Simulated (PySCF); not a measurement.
## Electronic structure of C$_{4}$H$_{4}$BrF$_{3}$Si in real space

```yaml
atoms:
  - { symbol: F, position_ang: [2.9861, 1.4003, -0.1539] }
  - { symbol: C, position_ang: [2.0870, 0.5863, -0.7377] }
  - { symbol: C, position_ang: [1.0814, 0.0657, -0.0744] }
  - { symbol: C, position_ang: [0.5575, 0.0827, 1.3509] }
  - { symbol: Si, position_ang: [-0.4002, -1.0203, 0.1469] }
  - { symbol: C, position_ang: [-2.0436, -0.2371, -0.5319] }
  - { symbol: F, position_ang: [-3.1225, -0.6769, 0.1475] }
  - { symbol: F, position_ang: [-2.2635, -0.5802, -1.8181] }
  - { symbol: Br, position_ang: [-2.0520, 1.7336, -0.4406] }
  - { symbol: H, position_ang: [2.3056, 0.4376, -1.7856] }
  - { symbol: H, position_ang: [0.1564, 1.0290, 1.6951] }
  - { symbol: H, position_ang: [1.2110, -0.3580, 2.0917] }
  - { symbol: H, position_ang: [-0.5075, -2.4622, 0.0923] }
```

Geometry: GFN2-xTB.

Level of theory: PySCF 2.14.0, CAM-B3LYP/def2-SVPD, SCF density, gas phase.

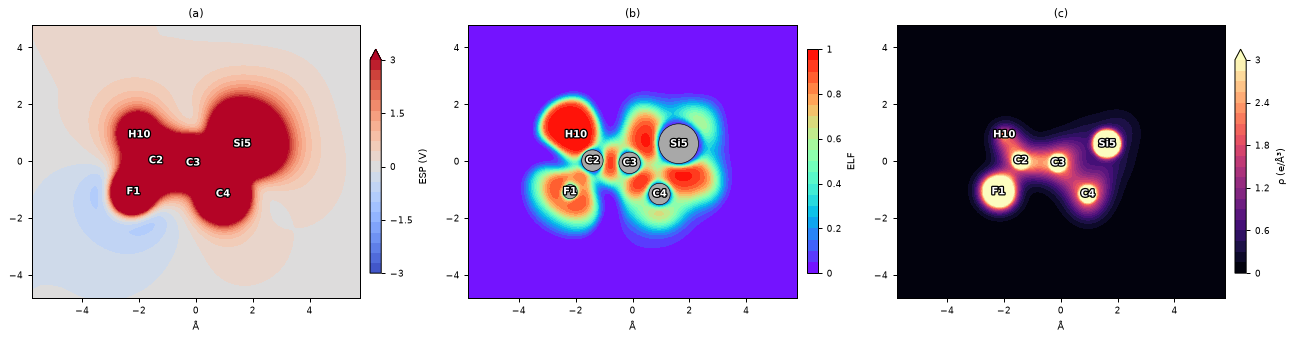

Figure 1. (a) molecular electrostatic potential; (b) electron localisation function; (c) electron density on the plane of atoms C3, Si5 and C4. Grey discs cover the atomic cores in the ELF map.

Question: Interpret the plot.

Answer: Atoms in the plane: F, C, Si and H.
C–C (1.31 Å): the density is about 2.4 e/Å³ at the midpoint; the ELF peaks at about 0.90 between the atoms: a short, multiple covalent bond.
C–F (1.35 Å): ρ at the midpoint is about 2.3 e/Å³, with its minimum of 1.7 e/Å³ about 0.5 Å from C; the ELF peaks at about 0.85 between the atoms (a polar covalent bond).
C–Si (1.85 Å): ρ is about 0.86 e/Å³ halfway; the ELF peaks at about 0.85 between the atoms (a shared electron pair).
C–H (1.08 Å): ρ is about 2.1 e/Å³ halfway; the ELF climbs to about 1 towards the hydrogen, as it does in any bond to H (an ordinary covalent bond to hydrogen).
C–C (1.52 Å): the density is about 1.6 e/Å³ at the midpoint; the ELF peaks at about 0.95 between the atoms: a covalent bond.
The ELF also peaks beside F1, away from the bonds: lone-pair regions.
In this plane, outside the dense part of the molecule, the potential is most negative (−0.8 V) near F1.

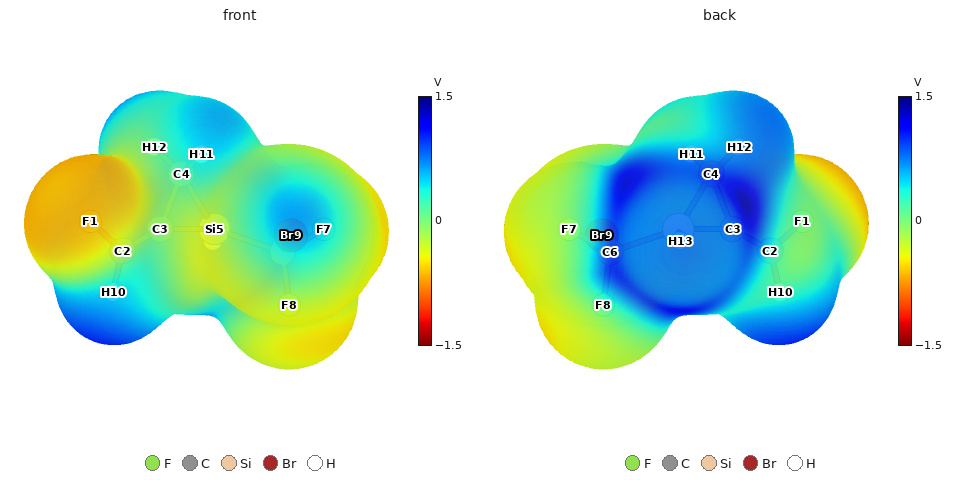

Figure 2. The electrostatic potential painted on the density surface at 0.001 e/bohr³, seen from the front and from behind; red is negative and blue positive.

Question: Which sites attract a positive test charge, and which a negative one?

Answer: A positive charge is drawn to the negative regions and a negative charge to the positive ones. The most negative region (about −0.7 V) lies over F1, the most positive (about +1.2 V) over Si5. Br9 shows a σ-hole: about +0.7 V at the tip opposite its bond, against about −0.3 V on its flanks.

Question: How polar is the molecule by this calculation?

Answer: Its dipole moment is 2.04 D.

The TDDFT CAM-B3LYP/def2-SVPD run behind this (13 atoms in its input) took 2.8 min (wall time) on one thread of Arm Neoverse N1, with a peak memory of 1.2 GiB. The host was shared with other jobs, which can slow a run.
